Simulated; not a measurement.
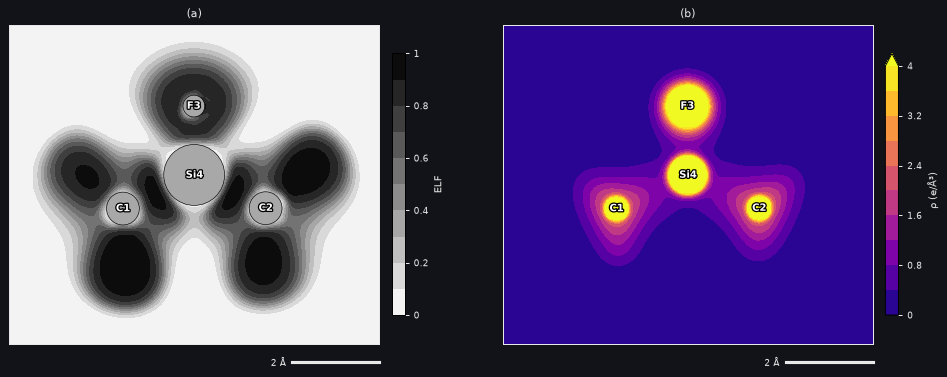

Figure 1: C$_{2}$H$_{6}$FSi (SMILES C[Si+](C)F) (charge +1). (a) ELF; (b) electron density on the plane of atoms C1, Si4 and C2. Grey discs cover the atomic cores in the ELF map.

Geometry: PBE0-D3(BJ)/def2-SVP.

All numbers below come from isolated molecule in a Gaussian basis; Kohn-Sham density functional theory, functional PBE0.

```xyz
10

C    -1.1501   -3.0658   -2.9802
C    -1.3679   -1.0955   -0.3668
F     0.4463   -3.3045   -0.6123
Si   -0.7013   -2.4797   -1.3262
H    -0.4465   -2.6177   -3.7086
H    -1.0439   -4.1606   -3.0496
H    -2.1700   -2.7537   -3.2541
H    -1.7421   -0.2975   -1.0279
H    -2.2242   -1.4690    0.2280
H    -0.6162   -0.7023    0.3357
```

### Interpret the plot.

Atoms in the plane: C, F and Si.
Si–F (1.58 Å): ρ at the midpoint is about 1.2 e/Å³; the ELF peaks at about 0.85 in the valence shell of F, 0.6 Å from its nucleus, and is about 0.55 at the midpoint.
C–Si (1.81 Å): ρ is about 1.1 e/Å³ halfway; the ELF peaks at about 0.95 between the atoms; a covalent bond.
The ELF also peaks beside F3, away from the bonds: lone-pair regions.

The run behind this (10 atoms in its input) needed 11 s (wall time) on one thread of Arm Neoverse V2. Command: `dft run input.yaml --threads 1 --pin off --max-ram 2610MiB --events-out events.jsonl --progress --plain --runs-dir runs`. The host was shared with other jobs. The program was a development build.
